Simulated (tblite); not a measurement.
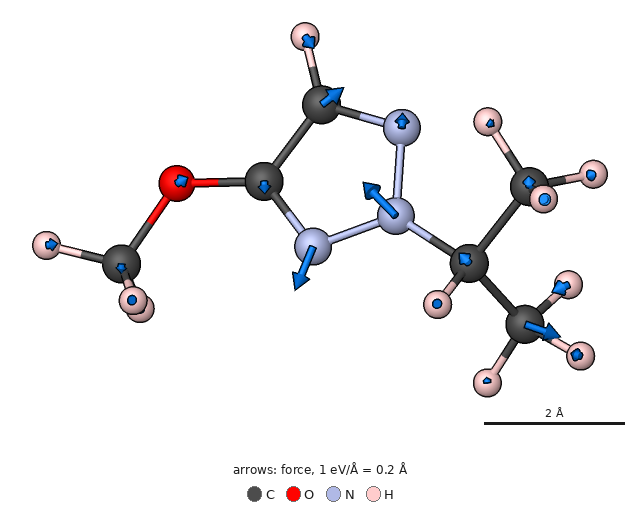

Starting geometry of C6H11N3O with the computed forces as blue arrows. A ball-and-stick model, seen at a tilt.

Computed with tblite 0.8.0, GFN2-xTB geometry optimisation, gas phase. 

**Is this structure relaxed? If not, where do the atoms go?**

It isn't relaxed: the largest force vector, on an N atom, is 3.94 eV/Å. The final displacements have little in common with the starting forces (cosine between the two patterns 0.09). After 168 geometry steps the energy has fallen by 94.7 kJ/mol. The largest move after the best rigid fit is that of an H atom, 1.40 Å. Largest moves by element: H 1.40 Å, N 0.73 Å, C 0.72 Å, O 0.10 Å. Among the contacts that change: C–H 1.138 → 1.087 Å, C–C 1.485 → 1.526 Å, C–H 1.107 → 1.068 Å, C–N 1.357 → 1.323 Å. Bond angles that change, for instance: N–N–N 106.6° → 114.9°, C–N–N 112.3° → 104.3°, C–N–N 129.8° → 122.1°. Among other motions, torsion angles change about C–C by about 45°, C–N by about 40°, C–O by about 25°.
